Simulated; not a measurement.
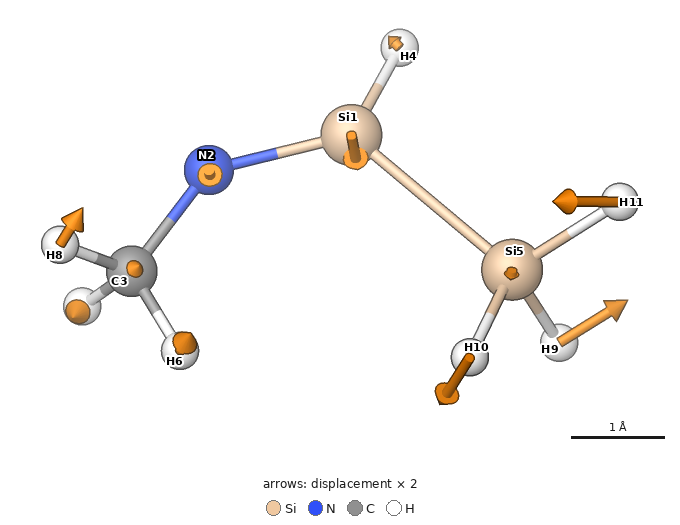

This is a relaxation of CH₇NSi₂. The starting structure is drawn; orange arrows show the displacements, magnified 2 times. The two geometries are superimposed by the best rigid fit.

Style: ball-and-stick. Shown at a tilt.

It is one of the separated products of a reaction.

Level of theory: RKS PBE0-D4/def2-TZVP. (force threshold 0.005 eV/Å; at most 200 steps)

Which element moves most?

Answer. Hydrogen: up to 0.50 Å, against 0.36 Å for silicon.

What did the optimiser do to the structure, and how much energy did it gain?

Answer. The largest move after the best rigid fit is that of an H atom, 0.50 Å. By element the largest moves are H 0.50 Å, Si 0.36 Å, N 0.19 Å, C 0.10 Å. Near-neighbour distances that change, for instance: Si–Si 2.370 → 2.348 Å, H–Si 1.498 → 1.483 Å. Among the angles between lasting bonds that change: H–Si–Si 108.8° → 116.8°, Si–N–C 138.8° → 134.4°, H–Si–H 106.4° → 109.6°. Over 16 geometry steps the energy falls by 0.243 eV. The largest force component goes from 0.68 to 0.0045 eV/Å.

Run time: the PBE0-D4/def2-TZVP relaxation behind this (11 atoms in its input) needed 79 s of wall time on 2 threads of AMD EPYC 7R13. Launch command: `dft run in.yaml --threads 2 --pin off --events-out ev --progress --plain --max-ram 32768MiB --backend cpu`. The host was shared, and the program was a development build.
